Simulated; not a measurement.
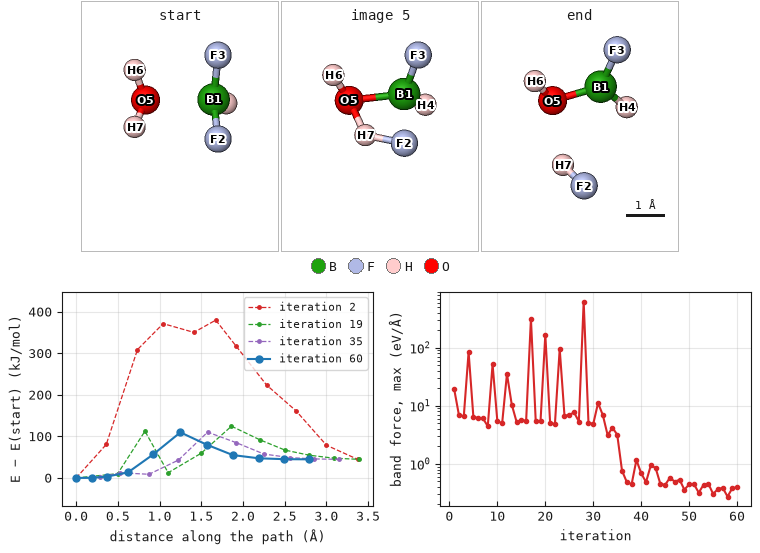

A search for the minimum-energy path of BH3OF2 by the nudged elastic band. Images are numbered from 0 (start) to 10 (end). The plot follows the band through its iterations. The picture is a ball-and-stick view, seen face on.

The calculation used an electronic-structure code, RKS BHLYP-D4/6-31G*. Run with 9 movable images; climbing image; force threshold 0.03 eV/Å; iteration limit 60; optimiser L-BFGS; largest step 0.5 Å; starting path through a guess of the saddle point.

### Did the band converge, and can the barrier be trusted?

The result isn't final. The band hadn't converged when the run stopped after 60 iterations. The largest component of the band force went from 19 to 0.4 eV/Å. The barrier read from it is provisional, though the highest image hardly moved in the last two iterations. The step length is far from the usual. The first iteration put the highest image at 604.0 kJ/mol. Forward barrier 109.7 kJ/mol, backward barrier 64.9 kJ/mol, with image 5 at the top; the reaction energy is +44.8 kJ/mol.

Cost: 5.6 min on 1 thread of AMD EPYC 9R45 96-Core Processor (Zen 5) (shared host), peak memory 0.14 GiB.
